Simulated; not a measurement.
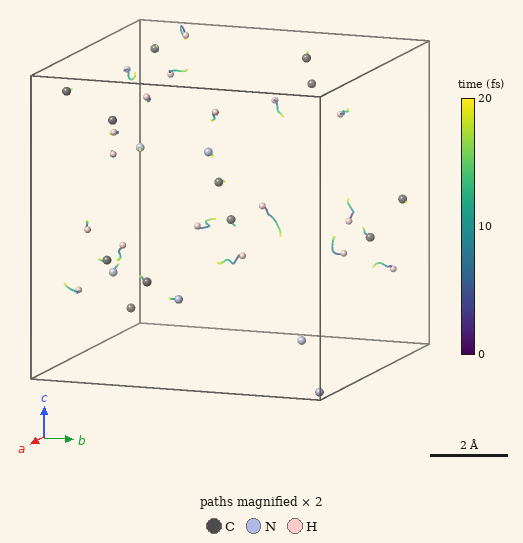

A Born-Oppenheimer molecular dynamics run of a periodic cell with 6 CH3CN at 0.784 g/cm³, 20 fs long. Lines trace each atom's path, coloured by time; spheres stand at the starting positions. The excursions are magnified 2 times. Seen slightly off an axis in the simulation cell.

The calculation used an electronic-structure code, DFT r2SCAN, scalar-relativistic, plane waves, PAW. Run with plane-wave cutoff 500 eV; k-point mesh 1 × 1 × 1; Fermi-Dirac smearing 0.02 eV; low-accuracy preset; Langevin thermostat (NVT); set temperature 250 K; time step 0.5 fs; friction 0.02 per fs.

Q: Describe the motion.

A: Root-mean-square distances from the starting positions over the second half, with the common drift of all atoms taken out: H 0.20 Å, N 0.08 Å, C 0.08 Å. The heavy atoms stay within a fraction of a molecule's size of their starting places; so short a run doesn't tell a liquid from a solid.

Limits of the set-up: the program's low-accuracy preset was used; the periodic images lie only 8.1 Å apart, so the values are limited by the cell's size.

The r2SCAN dynamics run behind this (36 atoms in its input) needed 11 min (wall time) on one thread of Arm Neoverse V2, with a peak memory of 0.87 GiB. Launch command: `dft run input.yaml --threads 1 --pin off --max-ram 3072MiB --backend cpu --events-out ev --progress --plain --runs-dir out`. The host was shared, and the program was a development build.
